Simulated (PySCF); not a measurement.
# VBr4 (-2): ligand-field states

Wanted: ligand-field states for VBr4 (-2).

Programs: PySCF 2.14.0, with routines of our own; each step states its level. All values are computed. Atoms count from 0.

## Step 1: The system as given

5 atoms, charge -2, states of the metal's open shell are computed; geometry from: model geometry, bond lengths from ionic radii.

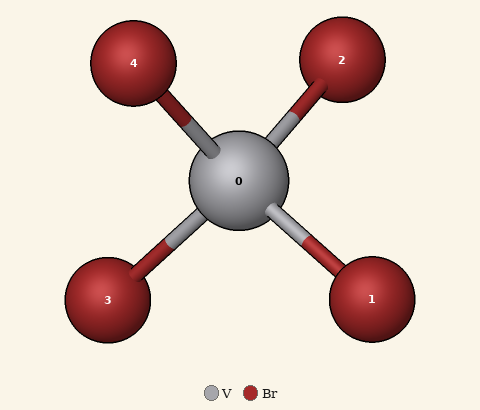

The starting geometry (vanadium grey, bromine red); sticks join atoms by distance alone.

## Step 2: Ligand-field states: state-averaged CASSCF in water

What the job is given:

```
{"job": {"kind": "lf", "basis": {"metal": "x2c-TZVPall", "ligand": "x2c-SVPall"}, "nevpt": true, "solvent": "water"}, "charge": -2, "metal": "V", "open_shell": "d3"}
V      0.000000     0.000000     0.000000
Br     1.460696     1.460696     1.460697
Br    -1.460696    -1.460696     1.460697
Br    -1.460696     1.460696    -1.460697
Br     1.460696    -1.460696    -1.460697
```

Method: state-averaged CASSCF of the metal d shell, SC-NEVPT2 on the averaged canonical orbitals, state-interaction spin-orbit coupling.

On the command line:

```bash
$ OMP_NUM_THREADS=1 python lf_run.py task.json out
```

The driver reads the jobs from task.json and runs them one after another.

What it wrote:

```text
basis functions 176, electrons 165, active (3e, 5o)
stage 1: DIIS on the effective Fock matrix, level shift 0.30
cycle   1  E = -11363.6898276899  dE = -1.136e+04  max|g| = 9.283e-01
cycle   2  E = -11364.0303942725  dE = -3.406e-01  max|g| = 8.489e-01
cycle   3  E = -11364.2781813457  dE = -2.478e-01  max|g| = 6.897e-01
cycle   4  E = -11364.5343087986  dE = -2.561e-01  max|g| = 1.372e-01
cycle   5  E = -11364.6083228486  dE = -7.401e-02  max|g| = 5.805e-02
cycle   6  E = -11364.6179406799  dE = -9.618e-03  max|g| = 4.641e-02
cycle   7  E = -11364.6242910262  dE = -6.350e-03  max|g| = 1.677e-02
cycle   8  E = -11364.6254813468  dE = -1.190e-03  max|g| = 1.242e-02
cycle   9  E = -11364.6258347758  dE = -3.534e-04  max|g| = 7.164e-03
cycle  10  E = -11364.6259254048  dE = -9.063e-05  max|g| = 4.526e-03
cycle  11  E = -11364.6259490394  dE = -2.363e-05  max|g| = 2.786e-03
...
cycle  32  E = -11364.6259581413  dE = -1.801e-10  max|g| = 3.640e-05
cycle  33  E = -11364.6259581416  dE = -2.747e-10  max|g| = 3.259e-05
cycle  34  E = -11364.6259581418  dE = -1.746e-10  max|g| = 2.987e-05
cycle  35  E = -11364.6259581420  dE = -1.946e-10  max|g| = 2.606e-05
cycle  36  E = -11364.6259581421  dE = -1.764e-10  max|g| = 2.364e-05
cycle  37  E = -11364.6259581423  dE = -1.837e-10  max|g| = 1.765e-05
cycle  38  E = -11364.6259581424  dE = -7.822e-11  max|g| = 1.639e-05
cycle  39  E = -11364.6259581424  dE = -5.275e-11  max|g| = 1.607e-05
cycle  40  E = -11364.6259581425  dE = -3.820e-11  max|g| = 1.447e-05
stage 2: quasi-Newton rotations from the point of smallest gradient
cycle  42  E = -11364.6259581426  dE = -1.255e-10  max|g| = 5.434e-06
converged average energy = -11364.6259581426

 mult deg   label        CASSCF/cm-1   NEVPT2/cm-1
   4   3   4T1                 0.0           0.0
   4   3   4T2              2456.3        2744.9
   4   1   4A2              5299.9        5943.1
   2   2   2E              12659.5       10565.0
   4   3   4T1             14934.3       12476.7
   2   3   2T2             14334.3       12695.7
   2   3   2T1             14271.0       12702.7
   2   1   2A1             15287.8       13957.8
   2   3   2T1             18336.9       16032.2
   2   3   2T2             19328.5       17542.0
   2   3   2T1             19348.5       17935.2
   2   2   2E              20076.5       18530.5
   2   2   2E              21874.2       19237.6
   2   3   2T2             22246.7       19472.5
   2   3   2T1             21419.0       19982.8
   2   3   2T2             32520.9       27803.2
   2   3   2T1             32395.1       27870.4
   2   1   2A2             32589.2       27980.6
   2   2   2E              50222.8       41731.3
   2   3   2T2             50183.6       41766.9

spin-orbit levels / cm-1
      0.00  x4  4T1 1.00
     13.00  x2  4T1 1.00
    138.07  x4  4T1 1.00
    220.25  x2  4T1 1.00
   2813.24  x2  4T2 1.00
   2818.87  x4  4T2 0.99
   2856.68  x2  4T2 1.00
   2865.82  x4  4T2 1.00
   6046.66  x4  4A2 1.00
  10650.80  x4  2E 1.00
  12460.13  x2  4T1 0.99
  12510.33  x4  4T1 0.98
  12618.77  x2  4T1 0.87 2T2 0.13
  12630.21  x4  4T1 0.98
  12714.01  x2  2T2 0.87 4T1 0.13
  12743.69  x2  2T1 0.99
  12765.77  x4  2T1 0.58 2T2 0.40
  12900.36  x4  2T2 0.58 2T1 0.41
  14047.84  x2  2A1 1.00
  16073.46  x2  2T1 1.00
```

Wall time 66 s (1 thread of Arm Neoverse N1, shared host); peak memory 0.52 GiB.

Key values:

```
             quantity     value
spin-orbit constant ζ  135 cm⁻¹
```

Powder susceptibility:

```
T (K)  χT (cm³ K/mol)  μ(eff)
    2           0.341    1.65
    5           0.410    1.81
   10           0.492    1.98
   20           0.600    2.19
   30           0.690    2.35
   50           0.861    2.62
   75           1.060    2.91
  100           1.232    3.14
  150           1.489    3.45
  200           1.662    3.65
  250           1.784    3.78
  300           1.877    3.87
```

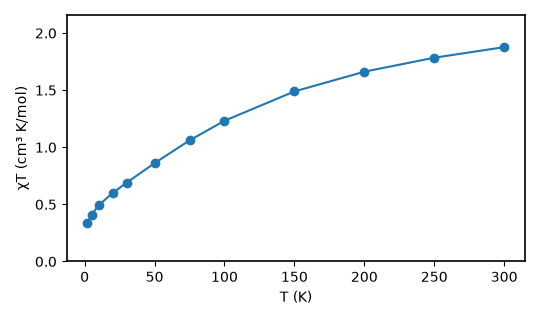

χT against temperature.

## Step 3: Ligand-field states: state-averaged CASSCF (angle to the S4 axis at 45°) in water

What the job is given:

```
{"job": {"kind": "lf", "basis": {"metal": "x2c-TZVPall", "ligand": "x2c-SVPall"}, "nevpt": true, "solvent": "water", "reuse": true}, "charge": -2, "metal": "V", "open_shell": "d3"}
V      0.000000     0.000000     0.000000
Br     1.265000     1.265000     1.788980
Br    -1.265000    -1.265000     1.788980
Br    -1.265000     1.265000    -1.788980
Br     1.265000    -1.265000    -1.788980
```

Level: state-averaged CASSCF of the metal d shell, SC-NEVPT2 on the averaged canonical orbitals, state-interaction spin-orbit coupling.

What it wrote:

```text
basis functions 176, electrons 165, active (3e, 5o)
start from the orbitals of the previous structure
stage 1: DIIS on the effective Fock matrix, level shift 0.30
cycle   1  E = -11362.5326720893  dE = -1.136e+04  max|g| = 4.186e+00
cycle   2  E = -11364.3874059908  dE = -1.855e+00  max|g| = 5.688e-01
cycle   3  E = -11364.5655421517  dE = -1.781e-01  max|g| = 1.852e-01
cycle   4  E = -11364.5910609112  dE = -2.552e-02  max|g| = 9.392e-02
cycle   5  E = -11364.6061780899  dE = -1.512e-02  max|g| = 4.636e-02
cycle   6  E = -11364.6107939600  dE = -4.616e-03  max|g| = 2.712e-02
cycle   7  E = -11364.6119955413  dE = -1.202e-03  max|g| = 1.544e-02
cycle   8  E = -11364.6123370283  dE = -3.415e-04  max|g| = 9.182e-03
cycle   9  E = -11364.6124612305  dE = -1.242e-04  max|g| = 5.452e-03
cycle  10  E = -11364.6125141201  dE = -5.289e-05  max|g| = 3.463e-03
...
cycle  33  E = -11364.6125471844  dE = -4.984e-10  max|g| = 4.774e-05
cycle  34  E = -11364.6125471847  dE = -3.020e-10  max|g| = 4.222e-05
cycle  35  E = -11364.6125471849  dE = -1.473e-10  max|g| = 4.094e-05
cycle  36  E = -11364.6125471850  dE = -1.110e-10  max|g| = 4.019e-05
cycle  37  E = -11364.6125471851  dE = -1.055e-10  max|g| = 3.803e-05
cycle  38  E = -11364.6125471852  dE = -1.437e-10  max|g| = 3.459e-05
cycle  39  E = -11364.6125471854  dE = -1.291e-10  max|g| = 3.422e-05
cycle  40  E = -11364.6125471856  dE = -2.710e-10  max|g| = 3.216e-05
stage 2: quasi-Newton rotations from the point of smallest gradient
cycle  42  E = -11364.6125471863  dE = -7.167e-10  max|g| = 1.095e-05
cycle  43  E = -11364.6125471865  dE = -1.073e-10  max|g| = 5.065e-06
converged average energy = -11364.6125471865

 mult deg   label        CASSCF/cm-1   NEVPT2/cm-1
   4   1   4A2                 0.0           0.0
   4   2   4E               2260.2        2710.0
   4   2   4E               3350.5        3870.1
   4   1   4B2              5748.9        6806.1
   4   1   4B1              7057.3        8250.6
   2   1   2A1             13835.4       12061.3
   2   1   2B1             14167.4       12204.8
   2   1   2A2             14319.3       12749.7
   2   1   2B2             15028.6       13273.8
   4   2   4E              15584.7       13477.9
   2   1   2A1             16121.1       14565.4
   2   2   2E              16025.4       14863.0
   2   2   2E              16437.0       15301.6
   2   1   2A2             19130.9       16631.5
   4   1   4A2             18863.9       16994.6
   2   2   2E              19666.1       18256.6
   2   2   2E              20670.0       19162.2
   2   2   2E              20528.6       19349.1
   2   2   2E              21700.4       19631.0
   2   1   2B2             21610.0       20438.1
   2   1   2A1             21615.8       20572.8
   2   1   2A2             21869.7       21249.5
   2   1   2B1             22199.8       21269.7
   2   1   2A1             23450.9       21575.7
   2   1   2B1             24164.1       21910.4
   2   1   2B2             24483.6       22231.2
   2   2   2E              24813.0       23024.0
   2   1   2A2             24175.1       23327.4
   2   2   2E              33387.5       29103.8
   2   1   2B1             34244.6       30037.8
   2   1   2B2             34367.5       30069.2
   2   2   2E              34850.3       30805.3
   2   1   2A2             34883.6       30986.4
   2   1   2B1             50694.7       42730.9
   2   1   2B2             50962.2       43151.9
   2   2   2E              52459.5       44485.1
   2   1   2A1             53661.1       45731.7

spin-orbit levels / cm-1
      0.00  x2  4A2 1.00
      9.77  x2  4A2 1.00
   2671.09  x2  4E 0.98
   2709.93  x2  4E 1.00
   2731.17  x2  4E 1.00
   2741.58  x2  4E 0.99
   3822.11  x2  4E 0.98
   3858.75  x2  4E 1.00
   3909.24  x2  4E 1.00
   3975.33  x2  4E 0.99
   6803.15  x2  4B2 0.99
   6823.24  x2  4B2 1.00
   8272.27  x2  4B1 1.00
   8284.10  x2  4B1 0.99
  12070.18  x2  2A1 1.00
  12206.34  x2  2B1 0.99
  12758.14  x2  2A2 1.00
  13289.48  x2  2B2 0.96
  13410.48  x2  4E 1.00
  13458.69  x2  4E 1.00
  13512.38  x2  4E 0.99
  13572.75  x2  4E 0.98
  14567.99  x2  2A1 0.99
  14828.11  x2  2E 1.00
  14941.72  x2  2E 0.99
  15278.62  x2  2E 0.99
  15353.80  x2  2E 1.00
  16660.71  x2  2A2 0.99
  16993.86  x2  4A2 0.99
  17006.36  x2  4A2 1.00
```

It took 59 s on 1 thread of Arm Neoverse N1, shared host; peak memory 0.56 GiB.

From this job:

```
             quantity     value
spin-orbit constant ζ  136 cm⁻¹
```

Powder susceptibility:

```
T (K)  χT (cm³ K/mol)  μ(eff)
    2           1.179    3.07
   20           1.673    3.66
  100           1.756    3.75
  300           1.863    3.86
```

## Step 4: Ligand-field states: state-averaged CASSCF (angle to the S4 axis at 50°) in water

What the job is given:

```
{"job": {"kind": "lf", "basis": {"metal": "x2c-TZVPall", "ligand": "x2c-SVPall"}, "nevpt": true, "solvent": "water", "reuse": true}, "charge": -2, "metal": "V", "open_shell": "d3"}
V      0.000000     0.000000     0.000000
Br     1.370438     1.370438     1.626253
Br    -1.370438    -1.370438     1.626253
Br    -1.370438     1.370438    -1.626253
Br     1.370438    -1.370438    -1.626253
```

Level: state-averaged CASSCF of the metal d shell, SC-NEVPT2 on the averaged canonical orbitals, state-interaction spin-orbit coupling.

What it wrote:

```text
basis functions 176, electrons 165, active (3e, 5o)
start from the orbitals of the previous structure
stage 1: DIIS on the effective Fock matrix, level shift 0.30
cycle   1  E = -11363.9173839098  dE = -1.136e+04  max|g| = 2.032e+00
cycle   2  E = -11364.5476010332  dE = -6.302e-01  max|g| = 3.800e-01
cycle   3  E = -11364.6079331145  dE = -6.033e-02  max|g| = 1.135e-01
cycle   4  E = -11364.6182726415  dE = -1.034e-02  max|g| = 4.527e-02
cycle   5  E = -11364.6220811734  dE = -3.809e-03  max|g| = 2.594e-02
cycle   6  E = -11364.6228113699  dE = -7.302e-04  max|g| = 1.640e-02
cycle   7  E = -11364.6232098588  dE = -3.985e-04  max|g| = 1.024e-02
cycle   8  E = -11364.6233669534  dE = -1.571e-04  max|g| = 5.670e-03
cycle   9  E = -11364.6234212064  dE = -5.425e-05  max|g| = 3.269e-03
cycle  10  E = -11364.6234345986  dE = -1.339e-05  max|g| = 2.116e-03
...
cycle  32  E = -11364.6234428219  dE = -8.786e-10  max|g| = 4.551e-05
cycle  33  E = -11364.6234428226  dE = -6.694e-10  max|g| = 4.087e-05
cycle  34  E = -11364.6234428230  dE = -4.293e-10  max|g| = 4.907e-05
cycle  35  E = -11364.6234428234  dE = -3.420e-10  max|g| = 4.015e-05
cycle  36  E = -11364.6234428237  dE = -2.983e-10  max|g| = 3.254e-05
cycle  37  E = -11364.6234428239  dE = -2.492e-10  max|g| = 3.811e-05
cycle  38  E = -11364.6234428242  dE = -2.510e-10  max|g| = 2.965e-05
cycle  39  E = -11364.6234428244  dE = -2.929e-10  max|g| = 2.283e-05
cycle  40  E = -11364.6234428247  dE = -2.219e-10  max|g| = 2.066e-05
stage 2: quasi-Newton rotations from the point of smallest gradient
cycle  42  E = -11364.6234428254  dE = -6.803e-10  max|g| = 4.136e-06
converged average energy = -11364.6234428254

 mult deg   label        CASSCF/cm-1   NEVPT2/cm-1
   4   1   4A2                 0.0           0.0
   4   2   4E               1187.4        1394.4
   4   2   4E               2874.5        3258.5
   4   1   4B2              4132.1        4737.5
   4   1   4B1              6156.8        7002.1
   2   1   2A1             13304.4       11354.0
   2   1   2B1             13519.5       11529.1
   2   1   2A2             14303.5       12728.2
   4   2   4E              15222.7       12891.1
   2   1   2B2             14779.4       13110.6
   2   2   2E              15239.7       13823.0
   2   2   2E              15417.2       14054.9
   2   1   2A1             15882.1       14546.8
   4   1   4A2             16930.8       14746.9
   2   1   2A2             18797.6       16370.5
   2   2   2E              19129.5       17193.6
   2   2   2E              20064.3       18365.0
   2   2   2E              19924.1       18622.1
   2   1   2B2             20481.8       18964.2
   2   1   2A1             20629.1       19119.5
   2   1   2A2             20641.0       19571.6
   2   2   2E              21525.6       19617.0
   2   1   2B1             21261.2       20094.1
   2   1   2A1             22592.5       20325.8
   2   1   2B1             22991.5       20407.3
   2   1   2B2             23427.9       20885.5
   2   2   2E              23457.3       21304.7
   2   1   2A2             22736.2       21562.6
   2   2   2E              32889.4       28419.3
   2   1   2B2             33406.8       28836.0
   2   1   2B1             33414.4       28967.2
   2   2   2E              33615.3       29203.3
   2   1   2A2             33616.0       29357.3
   2   1   2B1             50308.4       41984.5
   2   1   2B2             50495.5       42317.1
   2   2   2E              51331.7       43087.3
   2   1   2A1             51969.3       43722.6

spin-orbit levels / cm-1
      0.00  x2  4A2 0.99
     12.35  x2  4A2 1.00
   1333.30  x2  4E 0.99
   1389.15  x2  4E 1.00
   1433.69  x2  4E 1.00
   1470.22  x2  4E 0.99
   3245.98  x2  4E 0.99
   3265.33  x2  4E 1.00
   3288.52  x2  4E 1.00
   3324.34  x2  4E 0.99
   4747.36  x2  4B2 0.99
   4762.23  x2  4B2 1.00
   7029.72  x2  4B1 1.00
   7034.23  x2  4B1 0.99
  11366.71  x2  2A1 1.00
  11538.49  x2  2B1 0.99
  12732.74  x2  2A2 0.94 4E 0.06
  12839.00  x2  4E 0.95 2A2 0.05
  12877.83  x2  4E 0.99
  12923.14  x2  4E 0.99
  12972.31  x2  4E 0.96 2B2 0.04
  13138.83  x2  2B2 0.94 4E 0.05
  13794.87  x2  2E 0.98
  13901.95  x2  2E 0.95 2E 0.04
  14037.98  x2  2E 0.95 2E 0.04
  14110.85  x2  2E 0.99
  14561.00  x2  2A1 0.97
  14756.79  x2  4A2 0.99
  14769.85  x2  4A2 0.98
  16398.63  x2  2A2 0.99
```

It took 59 s on 1 thread of Arm Neoverse N1, shared host; peak memory 0.55 GiB.

From this job:

```
             quantity     value
spin-orbit constant ζ  135 cm⁻¹
```

Powder susceptibility:

```
T (K)  χT (cm³ K/mol)  μ(eff)
    2           1.071    2.93
   20           1.573    3.55
  100           1.702    3.69
  300           1.863    3.86
```

(Continued in part 2 of 3.)
